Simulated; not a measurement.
# Si2Ni: a trial structure relaxed, part 3 of 3

Where does Si2Ni go from the start given, Cu2Sb type (P4/nmm, No. 129)?

DFT PBE, scalar-relativistic, plane waves, PAW. The steps go on from the part before.

## (4) Relaxing cell and atoms

input.yaml reads:

```yaml
crystal:
  lattice:
    - [3.5243116508, 0.0, 0.0]
    - [0.0, 3.5243116508, 0.0]
    - [0.0, 0.0, 6.2728505742]
  atoms:
    - { symbol: Si, position: [0.0, 0.0, 0.0] }
    - { symbol: Si, position: [0.5, 0.5, 0.0] }
    - { symbol: Si, position: [0.0, 0.5, 0.3832532908] }
    - { symbol: Si, position: [0.5, 0.0, 0.6167467092] }
    - { symbol: Ni, position: [0.0, 0.5, 0.7536759385] }
    - { symbol: Ni, position: [0.5, 0.0, 0.2463240615] }
basis:
  ecutwfc: 420
kpoints:
  mp_grid: { grid: [10, 10, 6] }
hamiltonian:
  xc: pbe
scf:
  occupations: { method: gaussian, width: 0.1 }
output:
  forces: true
  stress: true
  eigenvalues: true
  write_density: true
  write_potential: true
  elf: true
  volumetric_format: npy
relax:
  adjacent_minimum: "off"
  f_tol: 0.01
  max_steps: 80
  cell: { stress_tol: 0.05 }
```

On the command line:

```console
$ dft run input.yaml --threads 1 --pin off --max-ram 2560MiB --backend cpu --events-out ev --progress --plain --runs-dir out
```

The log of the run:

```text
Warning: RAYON_NUM_THREADS=1 ignored (pool sized by the plan → 1); use --threads N
Engine: dft, aarch64-unknown-linux-gnu
Pseudopotentials: kind: paw
Pseudopotential: Si, paw, valence charge 4, recommended cutoff 420 eV (normal), Si.paw
Pseudopotential: Ni, paw, valence charge 18, recommended cutoff 420 eV (normal), Ni.paw
Functional definition: PBE
  parameter kappa = 0.804
  parameter beta = 0.06672455060314922
  exchange = pbe_x(kappa = kappa, mu = beta*pi^2/3)
  correlation = pbe_c(beta = beta)
Crystal: 6 atoms, lattice volume = 77.914 Å³
Basis set: ecut = 420 eV, 1521 PW (Γ), exchange–correlation on 48×48×90 points (8 copies of the dense FFT grid, shifted against one another)
Bands: 32, of which v1, the nominal top of the filled ones, is band 26 counted from 1 (25 counted from 0)
Symmetry: 16 space group operations
Space group: P4/nmm (ITA 129), of the structure as read, at distance tolerance 4.3e-5 Å
k-points: 84 of 600
Non-local potential: Si, projectors of the file, l = 0: 2, l = 1: 2, l = 2: 2
Non-local potential: Ni, projectors of the file, l = 0: 3, l = 1: 2, l = 2: 3, l = 3: 1
PAW form: soft (Blöchl's): semilocal exchange-correlation on the pseudo side does not see the compensation charge
PAW one-centre angular grid: Si, 110 points (default); XC on 64 Gauss nodes
PAW one-centre angular grid: Ni, 590 points (default); XC on 64 Gauss nodes
Initial density: superposition of atomic densities (neutral atoms: chi_scale 0, normalization atom), corrected by the library's trained network
Initial wavefunctions: pseudopotential atomic-orbital guess
Functional: x = pbe(κ = 0.804, μ = 0.2195149727645171), c = pbe(β = 0.06672455060314922)
SCF iter   1: F=—  HF=-14223.242899 eV  |F-HF|=—  |Δ(HF+E_count)|=         —  Δρ=3.66e-3  dr2=1.25e-2  ethr=1.77e-3  ⟨swp⟩=6.3  Hψ=11636  notcnv=0
preconditioner: auto → Kerker (q_TF=auto, 2.550 Å⁻¹)  [metal: Δε(μ)=0.021 eV  Ē_g=6.920 eV  σ=0.100 eV  W_gap=0.12  n_scr=20 (ndim 8)  ℏωp=25.2 eV  f_vac=0.000  D(μ)=2.49/eV (n_scr^D=16)]
SCF iter   2: F=—  HF=-14223.242796 eV  |F-HF|=—  |Δ(HF+E_count)|=   1.03e-4  Δρ=2.31e-3  dr2=5.38e-3  ethr=2.40e-5  ⟨swp⟩=1.9  Hψ=4054  notcnv=0
SCF iter   3: F=—  HF=-14223.242527 eV  |F-HF|=—  |Δ(HF+E_count)|=   2.68e-4  Δρ=1.59e-3  dr2=1.35e-3  ethr=1.03e-5  ⟨swp⟩=2.1  Hψ=3669  notcnv=0
SCF iter   4: F=—  HF=-14223.242358 eV  |F-HF|=—  |Δ(HF+E_count)|=   1.69e-4  Δρ=5.12e-4  dr2=1.83e-4  ethr=2.59e-6  ⟨swp⟩=2.0  Hψ=3557  notcnv=0
SCF iter   5: F=—  HF=-14223.242337 eV  |F-HF|=—  |Δ(HF+E_count)|=   2.09e-5  Δρ=1.08e-4  dr2=1.19e-5  ethr=3.52e-7  ⟨swp⟩=2.2  Hψ=3803  notcnv=0
SCF iter   6: F=—  HF=-14223.242351 eV  |F-HF|=—  |Δ(HF+E_count)|=   1.38e-5  Δρ=2.16e-5  dr2=4.00e-7  ethr=2.28e-8  ⟨swp⟩=2.5  Hψ=4060  notcnv=0
SCF iter   7: F=—  HF=-14223.242351 eV  |F-HF|=—  |Δ(HF+E_count)|=   6.17e-8  Δρ=2.43e-5  dr2=3.08e-7  ethr=1.92e-10  ⟨swp⟩=11.2  Hψ=19682  notcnv=0
SCF iter   8: F=-14223.242351 eV  HF=-14223.242351 eV  |F-HF|=6.30e-9  |Δ(HF+E_count)|=   3.65e-8  Δρ=2.97e-6  dr2=6.11e-9  ethr=1.92e-10  ⟨swp⟩=6.2  Hψ=16953  notcnv=0
SCF 1 converged in 8 iterations: F = -14223.242351 eV  dr2 = 6.11e-9
relax step   1: F+E_penalty+E_count = -14223.24235112 eV  Δ(F+E_penalty+E_count) = +0.000e0 eV  max|allowed force component| = 1.349e-1 eV/Å  Δτ_max = 0.0000 Å  P = -0.227 GPa  Ω = 77.914 Å³  (8 SCF iters, dr2 threshold 1.00e-7 eV, accepted)
Crystal: 6 atoms, lattice volume = 77.719 Å³
Basis set: ecut = 420 eV, 1513 PW (Γ), exchange–correlation on 48×48×90 points (8 copies of the dense FFT grid, shifted against one another)
Initial density: handed on by an earlier stage of this run
Initial wavefunctions: those handed on with the density
iter 1 solved again at ethr=2.79e-6 eV; its pass at ethr=3.10e-3 eV (dr2=1.45e-3 eV) is discarded
SCF iter   1: F=—  HF=-14223.248905 eV  |F-HF|=—  |Δ(HF+E_count)|=         —  Δρ=1.54e-3  dr2=1.47e-3  ethr=2.79e-6  ⟨swp⟩=1.9  Hψ=14084  notcnv=0
preconditioner: auto → Kerker (q_TF=auto, 2.552 Å⁻¹)  [metal: Δε(μ)=0.024 eV  Ē_g=6.942 eV  σ=0.100 eV  W_gap=0.14  n_scr=20 (ndim 8)  ℏωp=25.3 eV  f_vac=0.000  D(μ)=2.10/eV (n_scr^D=16)]
SCF iter   2: F=—  HF=-14223.248734 eV  |F-HF|=—  |Δ(HF+E_count)|=   1.71e-4  Δρ=8.82e-4  dr2=5.77e-4  ethr=2.79e-6  ⟨swp⟩=1.0  Hψ=2688  notcnv=0
SCF iter   3: F=—  HF=-14223.248631 eV  |F-HF|=—  |Δ(HF+E_count)|=   1.03e-4  Δρ=1.07e-4  dr2=5.43e-6  ethr=1.11e-6  ⟨swp⟩=2.2  Hψ=3995  notcnv=0
iter 4 did not close the SCF: its close was put off for the readings that it lacked (scf_convergence_deferred on its scf_iter line)
SCF iter   4: F=-14223.248630 eV  HF=-14223.248630 eV  |F-HF|=2.56e-7  |Δ(HF+E_count)|=   1.25e-6  Δρ=2.56e-5  dr2=3.64e-7  ethr=1.04e-8  ⟨swp⟩=2.4  Hψ=4555  notcnv=0
iter 5 did not close the SCF: its close was put off for the readings that it lacked (scf_convergence_deferred on its scf_iter line)
SCF iter   5: F=-14223.248630 eV  HF=-14223.248630 eV  |F-HF|=1.35e-7  |Δ(HF+E_count)|=   8.18e-9  Δρ=1.62e-5  dr2=1.45e-7  ethr=7.01e-10  ⟨swp⟩=2.3  Hψ=4854  notcnv=0
SCF iter   6: F=-14223.248630 eV  HF=-14223.248630 eV  |F-HF|=8.17e-9  |Δ(HF+E_count)|=   1.13e-8  Δρ=4.15e-6  dr2=1.23e-8  ethr=2.79e-10  ⟨swp⟩=6.1  Hψ=17224  notcnv=0
SCF 2 converged in 6 iterations: F = -14223.248630 eV  dr2 = 1.23e-8
relax step   2: F+E_penalty+E_count = -14223.24863009 eV  Δ(F+E_penalty+E_count) = -6.279e-3 eV  max|allowed force component| = 6.629e-2 eV/Å  Δτ_max = 0.0182 Å  P = -0.096 GPa  Ω = 77.719 Å³  energy of the carried Pulay correction = +4.603e-5 eV  (6 SCF iters, dr2 threshold 6.00e-7 eV, accepted)
Crystal: 6 atoms, lattice volume = 77.634 Å³
iter 1 solved again at ethr=6.82e-7 eV; its pass at ethr=3.10e-3 eV (dr2=3.55e-4 eV) is discarded
SCF iter   1: F=—  HF=-14223.249072 eV  |F-HF|=—  |Δ(HF+E_count)|=         —  Δρ=5.52e-4  dr2=3.65e-4  ethr=6.82e-7  ⟨swp⟩=2.0  Hψ=13153  notcnv=0
preconditioner: auto → Kerker (q_TF=auto, 2.552 Å⁻¹)  [metal: Δε(μ)=0.014 eV  Ē_g=6.946 eV  σ=0.100 eV  W_gap=0.08  n_scr=20 (ndim 8)  ℏωp=25.3 eV  f_vac=0.000  D(μ)=2.06/eV (n_scr^D=16)]
SCF iter   2: F=—  HF=-14223.249033 eV  |F-HF|=—  |Δ(HF+E_count)|=   3.90e-5  Δρ=2.95e-4  dr2=1.44e-4  ethr=6.82e-7  ⟨swp⟩=1.0  Hψ=2688  notcnv=0
SCF iter   3: F=—  HF=-14223.249021 eV  |F-HF|=—  |Δ(HF+E_count)|=   1.13e-5  Δρ=6.67e-5  dr2=3.99e-6  ethr=2.77e-7  ⟨swp⟩=2.1  Hψ=3726  notcnv=0
SCF iter   4: F=—  HF=-14223.249021 eV  |F-HF|=—  |Δ(HF+E_count)|=   6.55e-7  Δρ=3.24e-5  dr2=6.64e-7  ethr=7.67e-9  ⟨swp⟩=2.1  Hψ=3871  notcnv=0
iter 5 did not close the SCF: its close was put off for the readings that it lacked (scf_convergence_deferred on its scf_iter line)
SCF iter   5: F=-14223.249020 eV  HF=-14223.249021 eV  |F-HF|=8.47e-9  |Δ(HF+E_count)|=   1.02e-7  Δρ=4.02e-6  dr2=1.69e-8  ethr=1.28e-9  ⟨swp⟩=2.5  Hψ=4202  notcnv=0
SCF iter   6: F=-14223.249021 eV  HF=-14223.249021 eV  |F-HF|=1.18e-9  |Δ(HF+E_count)|=  6.51e-10  Δρ=1.10e-6  dr2=1.71e-9  ethr=3.25e-11  ⟨swp⟩=5.2  Hψ=16311  notcnv=0
SCF 3 converged in 6 iterations: F = -14223.249021 eV  dr2 = 1.71e-9
relax step   3: F+E_penalty+E_count = -14223.24902050 eV  Δ(F+E_penalty+E_count) = -3.904e-4 eV  max|allowed force component| = 2.415e-2 eV/Å  Δτ_max = 0.0034 Å  P = +0.006 GPa  Ω = 77.634 Å³  energy of the carried Pulay correction = +6.602e-5 eV  (6 SCF iters, dr2 threshold 2.95e-7 eV, accepted)
Crystal: 6 atoms, lattice volume = 77.637 Å³
iter 1 solved again at ethr=3.73e-7 eV; its pass at ethr=3.10e-3 eV (dr2=1.94e-4 eV) is discarded
SCF iter   1: F=—  HF=-14223.249091 eV  |F-HF|=—  |Δ(HF+E_count)|=         —  Δρ=3.80e-4  dr2=1.95e-4  ethr=3.73e-7  ⟨swp⟩=2.3  Hψ=12424  notcnv=0
preconditioner: auto → Kerker (q_TF=auto, 2.552 Å⁻¹)  [metal: Δε(μ)=0.008 eV  Ē_g=6.943 eV  σ=0.100 eV  W_gap=0.05  n_scr=20 (ndim 8)  ℏωp=25.3 eV  f_vac=0.000  D(μ)=2.07/eV (n_scr^D=16)]
SCF iter   2: F=—  HF=-14223.249072 eV  |F-HF|=—  |Δ(HF+E_count)|=   1.96e-5  Δρ=1.88e-4  dr2=7.67e-5  ethr=3.73e-7  ⟨swp⟩=1.0  Hψ=2688  notcnv=0
SCF iter   3: F=—  HF=-14223.249073 eV  |F-HF|=—  |Δ(HF+E_count)|=   1.46e-6  Δρ=7.27e-5  dr2=4.95e-6  ethr=1.48e-7  ⟨swp⟩=2.2  Hψ=3695  notcnv=0
SCF iter   4: F=—  HF=-14223.249068 eV  |F-HF|=—  |Δ(HF+E_count)|=   4.67e-6  Δρ=2.56e-5  dr2=5.18e-7  ethr=9.52e-9  ⟨swp⟩=2.0  Hψ=3672  notcnv=0
iter 5 did not close the SCF: its close was put off for the readings that it lacked (scf_convergence_deferred on its scf_iter line)
SCF iter   5: F=-14223.249068 eV  HF=-14223.249068 eV  |F-HF|=8.50e-9  |Δ(HF+E_count)|=   9.03e-8  Δρ=3.25e-6  dr2=1.55e-8  ethr=9.96e-10  ⟨swp⟩=2.2  Hψ=3766  notcnv=0
SCF iter   6: F=-14223.249068 eV  HF=-14223.249068 eV  |F-HF|=6.40e-10  |Δ(HF+E_count)|=  8.33e-10  Δρ=1.29e-6  dr2=1.45e-9  ethr=2.97e-11  ⟨swp⟩=5.4  Hψ=16163  notcnv=0
SCF 4 converged in 6 iterations: F = -14223.249068 eV  dr2 = 1.45e-9
relax step   4: F+E_penalty+E_count = -14223.24906833 eV  Δ(F+E_penalty+E_count) = -4.782e-5 eV  max|allowed force component| = 3.815e-3 eV/Å  Δτ_max = 0.0022 Å  P = -0.033 GPa  Ω = 77.637 Å³  energy of the carried Pulay correction = +6.532e-5 eV  (6 SCF iters, dr2 threshold 3.65e-8 eV, accepted)
Initial wavefunctions: pseudopotential atomic-orbital guess (no wavefunctions were taken with the density)
iter 1 solved again at ethr=1.12e-6 eV; its pass at ethr=3.10e-3 eV (dr2=5.83e-4 eV) is discarded
SCF iter   1: F=—  HF=-14223.248976 eV  |F-HF|=—  |Δ(HF+E_count)|=         —  Δρ=1.04e-5  dr2=1.88e-8  ethr=1.12e-6  ⟨swp⟩=2.8  Hψ=17397  notcnv=0
eigensolver tolerance schedule: the retry pair's looser diagonalisation over-reported the residual by 31047.84 of it (diagonalisation noise at an unbounded share of the residual, at the tolerance the schedule requests for it); recorded, not acted on — ethr = c·dr2/N_el stays at c = 1.0e-1
preconditioner: auto → Kerker (q_TF=auto, 2.552 Å⁻¹)  [metal: Δε(μ)=0.024 eV  Ē_g=6.944 eV  σ=0.100 eV  W_gap=0.13  n_scr=20 (ndim 8)  ℏωp=25.3 eV  f_vac=0.000  D(μ)=2.06/eV (n_scr^D=16)]
SCF iter   2: F=—  HF=-14223.248988 eV  |F-HF|=—  |Δ(HF+E_count)|=   1.20e-5  Δρ=6.18e-6  dr2=9.81e-9  ethr=3.61e-11  ⟨swp⟩=3.0  Hψ=6904  notcnv=0
SCF iter   3: F=—  HF=-14223.248988 eV  |F-HF|=—  |Δ(HF+E_count)|=   1.52e-8  Δρ=1.64e-6  dr2=8.16e-10  ethr=1.89e-11  ⟨swp⟩=1.9  Hψ=3197  notcnv=0
SCF iter   4: F=—  HF=-14223.248988 eV  |F-HF|=—  |Δ(HF+E_count)|=   1.10e-9  Δρ=3.74e-7  dr2=7.00e-11  ethr=1.57e-12  ⟨swp⟩=2.0  Hψ=3813  notcnv=0
iter 5 did not close the SCF: its close was put off for the readings that it lacked (scf_convergence_deferred on its scf_iter line)
SCF iter   5: F=-14223.248988 eV  HF=-14223.248988 eV  |F-HF|=1.82e-12  |Δ(HF+E_count)|=  1.46e-11  Δρ=8.28e-8  dr2=6.06e-12  ethr=1.00e-12  ⟨swp⟩=1.0  Hψ=2688  notcnv=0
SCF iter   6: F=-14223.248988 eV  HF=-14223.248988 eV  |F-HF|=1.82e-12  |Δ(HF+E_count)|=  7.28e-12  Δρ=2.94e-8  dr2=9.14e-13  ethr=1.00e-12  ⟨swp⟩=4.0  Hψ=11801  notcnv=0
SCF 5 converged in 6 iterations: F = -14223.248988 eV  dr2 = 9.14e-13
relax step   5: F+E_penalty+E_count = -14223.24898836 eV  Δ(F+E_penalty+E_count) = +7.996e-5 eV  max|allowed force component| = 3.870e-3 eV/Å  Δτ_max = 0.0000 Å  P = -0.033 GPa  Ω = 77.637 Å³  stress off target by 4.52e-2 GPa  SCF on the basis re-selected at this cell (its energy is not comparable with the rows above)  (6 SCF iters)
basis re-selected at this cell: Δ(F+E_penalty+E_count) = +7.996e-5 eV, ΔP = -0.000 GPa vs the last step (what re-selecting the basis moved, of the pressure what is left beyond the Pulay correction that the steps carried, after the strain that the cell walked since its last selection, with what the two solves' SCF thresholds leave and, on support functions, any second-order correction that the steps lacked; it is no measure of the basis error at this ecutwfc). This SCF's stress stands 4.52e-2 GPa from its target on what of the cell is left free (relax.cell.stress_tol is 5.00e-2 GPa) and its largest allowed force component is 3.87e-3 eV/Å (relax.f_tol is 1.00e-2 eV/Å): within both
SCF converged after 6 iterations
Free energy (F): -14223.248988 eV
Harris-Foulkes:  -14223.248988 eV  (|F-HF|=1.82e-12)
Internal energy: -14223.238690 eV  (E = F + TS)
E sigma→0 (E₀):  -14223.243839 eV
Entropy (-TS):   -0.010298 eV (-1.716 meV/atom)
Fermi energy:    13.339410 eV
--- Per-component energies (eV) ---
  E_band       = -658.805170
  E_kinetic    = 737.740318
  E_local      = -9640.653484  (includes V_loc(G=0)·N_el)
  E_nonlocal   = 1367.522428
  E_hartree    = 4174.437813
  E_xc         = -396.439668
  E_vxc        = -414.076512  (∫ρ·V_xc dr)
  E_paw        = -5308.444453  (= ΣΔE_a)
  E_vpaw       = -1058.214554  (= ΣTr[D̂ρ^β])
  E_aug_tail   = 0.001043  (compensation charges beyond the density's cutoff)
  E_ewald      = -5157.402687
  E_smearing   = -0.010298  (= −TS)
  E_closure    = 0.000000  (closes the sum)
  Σ components = -14223.248988   (vs F -14223.248988, Δ=0.00e0)
--- Forces (eV/Å), atoms counted from 1 ---
  atom   1  Si    -0.00000000     0.00000000     0.00000000
  atom   2  Si     0.00000000    -0.00000000     0.00000000
  atom   3  Si    -0.00000000     0.00000000     0.00086960
  atom   4  Si     0.00000000    -0.00000000    -0.00086960
  atom   5  Ni    -0.00000000    -0.00000000     0.00387028
  atom   6  Ni     0.00000000     0.00000000    -0.00387028
  max |Σ_I F_I| component: 5.55e-17 eV/Å
--- Stress (GPa, compression-positive) ---
       -0.027255      -0.000000       0.000000
       -0.000000      -0.027255      -0.000000
        0.000000      -0.000000      -0.045228
  P = ⅓ Tr σ = -0.0332 GPa (-0.332 kbar)
--- Band table (eV; the first three rows and the last of 84) ---
  k-point 0: bands = ["-90.6923", "-90.6923", "-51.2439", "-51.2432", "-51.0228", "-51.0228", "-51.0227", "-51.0227", "-0.7351", "3.0119", "4.0433", "8.5752", "8.5752", "8.6092", "9.3774", "9.6110", "9.6319", "10.4196", "10.4196", "10.6597", "10.7023", "10.7023", "10.8429", "13.3248", "14.2030", "14.3634", "15.0441", "15.0441", "15.1447", "15.2844", "15.2844", "15.5477"]
  k-point 1: bands = ["-90.6923", "-90.6923", "-51.2438", "-51.2433", "-51.0228", "-51.0228", "-51.0227", "-51.0227", "-0.6677", "2.4019", "4.8294", "8.5756", "8.5756", "8.6397", "9.1033", "9.5879", "9.7603", "10.2022", "10.2022", "10.6702", "10.8319", "11.0460", "11.0460", "12.8848", "14.1190", "14.1190", "14.2051", "14.2658", "14.4155", "16.2911", "16.2911", "16.7398"]
  k-point 2: bands = ["-90.6923", "-90.6922", "-51.2437", "-51.2434", "-51.0228", "-51.0228", "-51.0227", "-51.0227", "-0.5050", "1.7094", "6.0619", "8.3872", "8.5765", "8.5765", "8.7105", "9.4905", "10.0103", "10.0103", "10.1261", "10.6974", "10.8037", "11.6127", "11.6127", "11.8524", "13.1929", "13.1929", "14.0509", "14.2091", "14.2589", "17.0571", "17.4164", "17.4164"]
  k-point 83: bands = ["-90.6922", "-90.6922", "-51.2433", "-51.2433", "-51.0243", "-51.0243", "-51.0242", "-51.0242", "4.6765", "4.6765", "5.0174", "5.0174", "6.4464", "6.4464", "7.5800", "7.5800", "9.5768", "9.5768", "10.6943", "10.6943", "10.7304", "10.7304", "11.0120", "11.0120", "11.3322", "11.3322", "13.9243", "13.9243", "15.3813", "15.3813", "15.4883", "15.4883"]
--- Relaxed structure (4 steps of the walk, 4 accepted, 1 SCFs on fresh bases) ---
  F+E_penalty+E_count = -14223.24898836 eV   max|allowed force component| = 3.870e-3 eV/Å   (the final SCF, on the basis selected at the relaxed cell)
  cell:  # Å, volume = 77.6374 Å³
    - [3.5331976157239224, 2.0858172371581195e-34, 1.8275734966504253e-33]
    - [2.0858172371581195e-34, 3.5331976157239224, -3.0790635405667477e-34]
    - [2.9700036587475657e-33, -5.480362525277274e-34, 6.2192112424741]
  atoms:
    - { symbol: Si, position: [-1.8329508024555676e-34, -1.7646421187918316e-35, 9.218156112903745e-20] }
    - { symbol: Si, position: [0.5, 0.5, 9.218156112903754e-20] }
    - { symbol: Si, position: [-2.2769424809875508e-35, 0.5, 0.38022679908867363] }
    - { symbol: Si, position: [0.5, 1.6507942401600986e-35, 0.6197732009113264] }
    - { symbol: Ni, position: [2.641269262557853e-34, 0.5, 0.7516055637952894] }
    - { symbol: Ni, position: [0.5, 1.6507942401601e-35, 0.24839443620471044] }
```

It took 68 s on 1 thread of Arm Neoverse V1, shared host; peak memory 0.45 GiB.

The steps of the relaxation:

```csv
step,E - E(step 1) (eV/cell),largest force component (eV/Å),pressure (GPa),volume (Å³)
1,0.0000,0.1349,-0.23,77.91
2,-0.0063,0.0663,-0.10,77.72
3,-0.0067,0.0242,0.01,77.63
4,-0.0067,0.0038,-0.03,77.64
5,-0.0066,0.0039,-0.03,77.64
```

Step 1 is the start. Step 5 repeats the geometry before it on a plane-wave basis chosen anew for that cell, so its energy need not be comparable with the rows above.

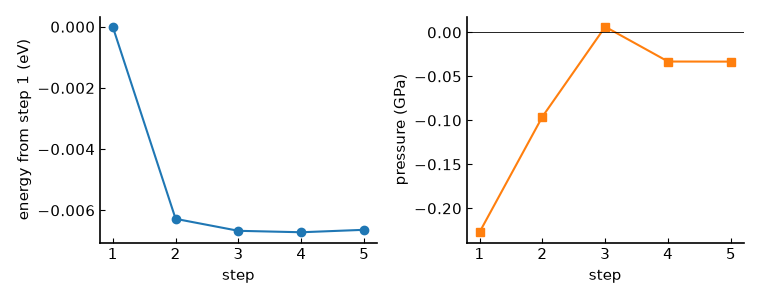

Energy and pressure along the relaxation.

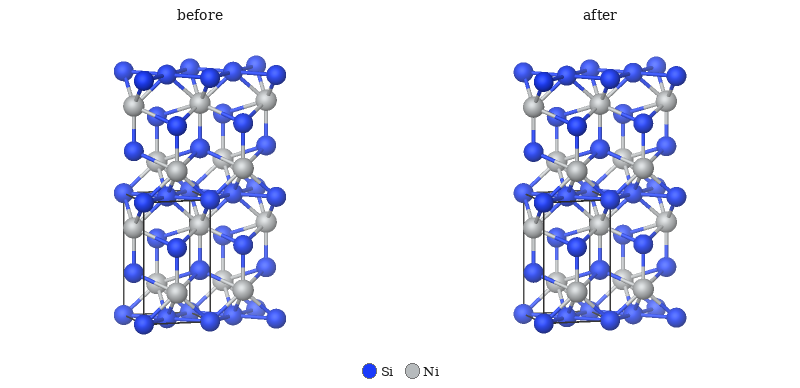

Before and after, at one scale. The change is too small to see at this scale.

|  | before | after | change |
| --- | --- | --- | --- |
| a (Å) | 3.524 | 3.533 | +0.3 % |
| b (Å) | 3.524 | 3.533 | +0.3 % |
| c (Å) | 6.273 | 6.219 | -0.9 % |
| volume (Å³/atom) | 12.99 | 12.94 | -0.4 % |
| shortest distance (Å) | 2.324 | 2.310 | -0.6 % |
| space group (0.01 Å) | P4/nmm | P4/nmm | same |

Forces and stress were held to the start's 16 operations: a distortion of lower symmetry was not tested.

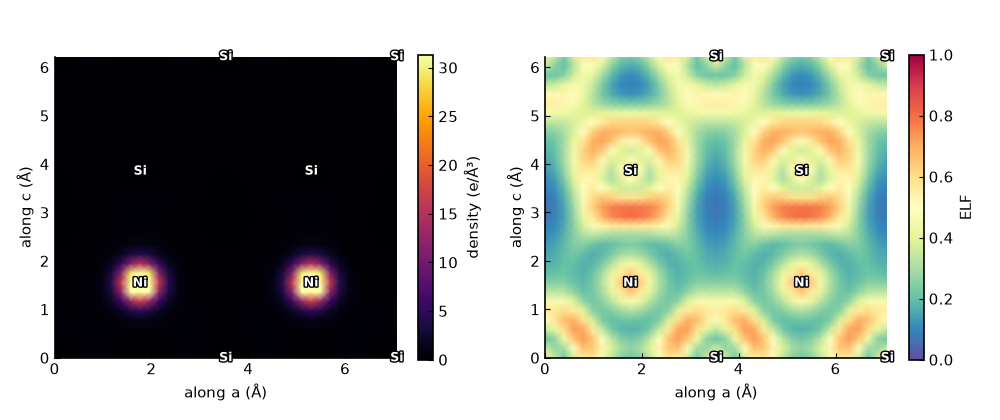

Density (left) and ELF (right) in a lattice plane of the grid's cell (edges 3.53 and 6.22 Å, at 0.000 of the third edge), which holds Si and Ni. Only atoms in the plane are labelled; the density scale stops at 31.33 e/Å³. Both are smooth fields of the valence electrons: close to the nuclei they are not physical.

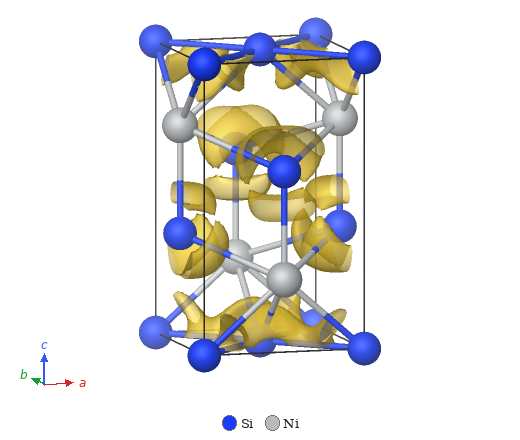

Surface of ELF = 0.66, drawn in one cell.

Outside the cores ELF peaks at 0.80 on the Si–Ni line, 0.9 Å from Si; 0.72 on the Si–Si line, 1.1 Å from Si.

## (5) Results

The summary covers parts 1 to 3. Changes of volume or cell count from the first structure of part 1.

Formation energies count from the elements, computed with the same settings in runs not shown here.

| quantity | value |
| --- | --- |
| cell | a = 3.533 Å, b = 3.533 Å, c = 6.219 Å, α = 90.00°, β = 90.00°, γ = 90.00° |
| space group | P4/nmm (No. 129) |
| volume | 12.94 Å³/atom |
| gap on the mesh | none (metal) |
| formation energy from the elements | -0.094 eV/atom |

**Reading.** The space group stayed P4/nmm, and from the first guess the volume went from 12.54 to 12.94 Å³/atom. With -0.09 eV/atom it lies under the elements, which doesn't yet make it stable against other compounds of them. A spin-polarised run here lost its starting moments, which speaks against magnetism, though one start doesn't rule it out.
